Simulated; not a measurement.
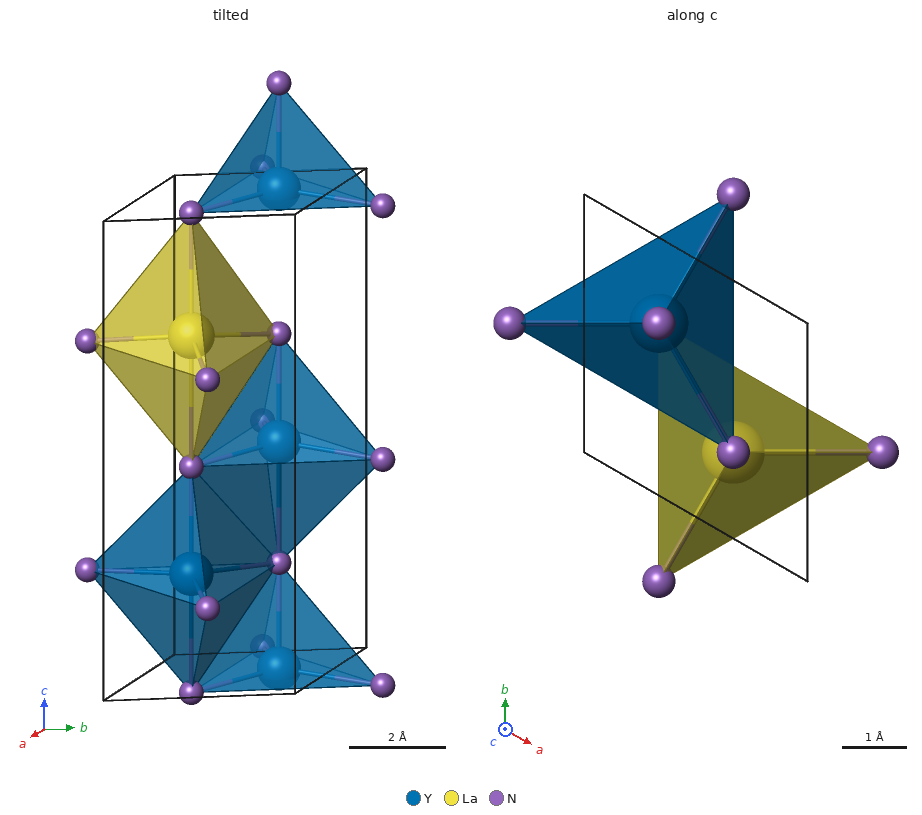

View slightly off an axis and along the c axis, drawn as a polyhedral model. The parallelepiped is the conventional unit cell. Some neighbours outside the box are added.

LaY3N4, space group P3m1 (No. 156), a = 4.047 Å, b = 4.047 Å, c = 10.367 Å, α = 90.00°, β = 90.00°, γ = 120.00°. It derives from a structure type filled with these elements by a generator (whether the compound takes this form wasn't checked). Earlier steps of the study may have refined or changed the cell and positions. It went into a calculation with the program.

This one geometry was computed with an electronic-structure code (DFT, plane waves, PAW) at five levels of theory: r2SCAN, PBE with spin-orbit coupling, PBE0, PBE and HSE06. It was relaxed beforehand with r2SCAN.

Which level gives the highest pressure at this volume, and what does that say about its equilibrium volume?

Answer. Highest: PBE with spin-orbit coupling (0.7 GPa) and PBE (0.7 GPa), which points to the largest equilibrium volume. Lowest, with the smallest volume: PBE0 (-1.0 GPa) and HSE06 (-1.1 GPa). Levels within 0.5 GPa of each other can't be told apart.

How does the band gap change with the level of theory?

Answer. PBE with spin-orbit coupling: a gap of 1.46 eV, indirect; PBE: a gap of 1.63 eV, indirect; r2SCAN: a gap of 1.86 eV, indirect; HSE06: a gap of 2.46 eV, indirect; PBE0: a gap of 3.16 eV, indirect.

Collect the results in a table.

Answer.
| level | cutoff (eV) | k-mesh of the run's cell | gap (eV) | pressure (GPa) |
| --- | --- | --- | --- | --- |
| r2SCAN | 500 | 12×12×4 | 1.86 | 0.0 |
| PBE with spin-orbit coupling | 420 | 12×12×4 | 1.46 | 0.7 |
| PBE0 | 420 | 6×6×2 | 3.16 | -1.0 |
| PBE | 420 | 12×12×4 | 1.63 | 0.7 |
| HSE06 | 420 | 6×6×2 | 2.46 | -1.1 |

Gaps are taken on the k-mesh, the band path or extra points of each run.

Timing: 5 timed runs behind this (inputs of 8 atoms) took 4.5 to 62 s of wall time each (median 23 s), on 4 threads of AMD EPYC 9R45 (Zen 5). Among them: PBE band structure, 4.5 s; r2SCAN single point, 5.9 s; HSE06 single point, 62 s; PBE0 single point, 62 s. Launch command: `dft run input.yaml --threads 4 --pin off --max-ram 6451MiB --backend cpu --events-out ev --progress --plain --runs-dir out`. This isn't a like-for-like benchmark. The hosts were shared, and the program was a development build.
